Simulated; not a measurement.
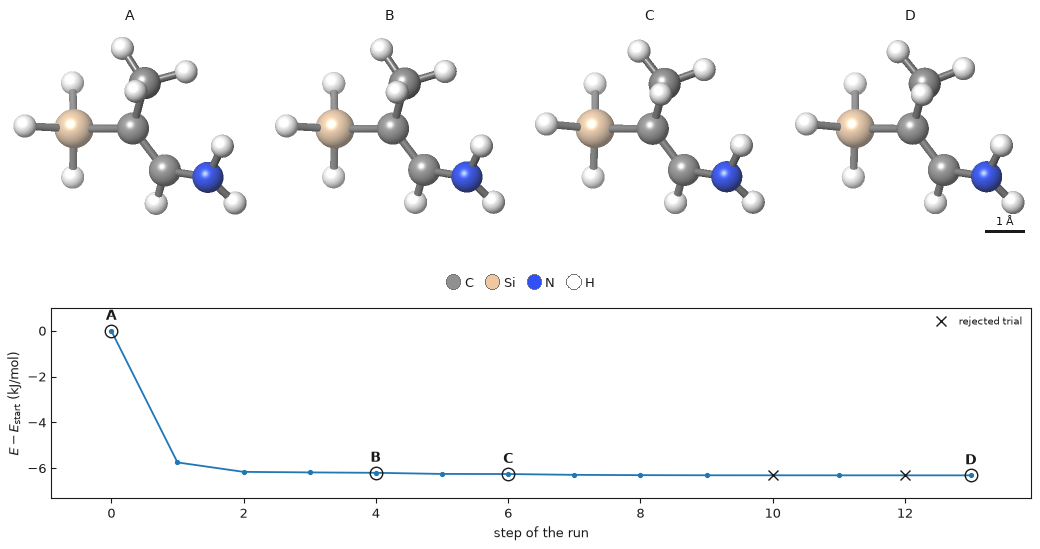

Frames of a relaxation of C3H9NSi, marked on the history of the run. A ball-and-stick model, seen at a tilt.

The start comes from PBE-D4/def2-SVP.

Theory: RKS PBE0-D4/def2-TZVP.

The input:
```yaml
crystal:
  periodic: [false, false, false]
  atoms:
    - {symbol: C, position_ang: [-0.654303, 0.404846, 1.301239]}
    - {symbol: C, position_ang: [0.093272, -0.140373, 0.103400]}
    - {symbol: Si, position_ang: [1.223574, -1.607336, 0.285863]}
    - {symbol: C, position_ang: [-0.031239, 0.455478, -1.122155]}
    - {symbol: N, position_ang: [-0.760152, 1.591103, -1.399149]}
    - {symbol: H, position_ang: [-1.716097, 0.645362, 1.058408]}
    - {symbol: H, position_ang: [-0.684732, -0.315832, 2.143180]}
    - {symbol: H, position_ang: [-0.195558, 1.339294, 1.698207]}
    - {symbol: H, position_ang: [0.497372, -2.811252, 0.841479]}
    - {symbol: H, position_ang: [2.373321, -1.350624, 1.234292]}
    - {symbol: H, position_ang: [1.799354, -1.970041, -1.060065]}
    - {symbol: H, position_ang: [0.513719, 0.054343, -1.994475]}
    - {symbol: H, position_ang: [-1.043807, 1.759444, -2.363416]}
    - {symbol: H, position_ang: [-1.427424, 1.916289, -0.697907]}
basis:
  gaussian: {orbitals: def2-TZVP}
hamiltonian: {xc: pbe0, dispersion: d4}
relax: {f_tol: 0.005, max_steps: 150}
```

Run as
```bash
dft run in.yaml --threads 4 --pin off --events-out ev --progress --plain --max-ram 10444MiB
```

What happens along the run?

Answer. The largest moves after the best rigid fit, 0.19 Å, are those of H7 and H8. By element the largest moves are H 0.19 Å, N 0.04 Å, Si 0.03 Å, C 0.03 Å. Some distances before and after: C2–C4 1.368 → 1.345 Å, C2–Si3 1.861 → 1.841 Å, Si3–H10 1.512 → 1.493 Å, C4–H12 1.104 → 1.086 Å. The energy falls by 6.31 kJ/mol in 11 accepted moves (13 points after the start). The largest force component goes from 0.71 to 0.0035 eV/Å. The line search rejected the trial steps at points 10, 12 of the run, counted from 0. The forces were under the threshold at step 8 (counted from 0), but the run went on from there. From step 0 to 4: H8 moves most (0.05 Å), energy −6.20 kJ/mol. From step 4 to 6: H7 moves most (0.11 Å), energy −0.05 kJ/mol. From step 6 to 13: H atoms move most (0.04 Å), energy −0.06 kJ/mol.

Timing: the PBE0-D4/def2-TZVP relaxation behind this (14 atoms in its input) needed 43 s (wall time) on 4 threads of Arm Neoverse V2. The host was shared with other jobs. The program was a development build.
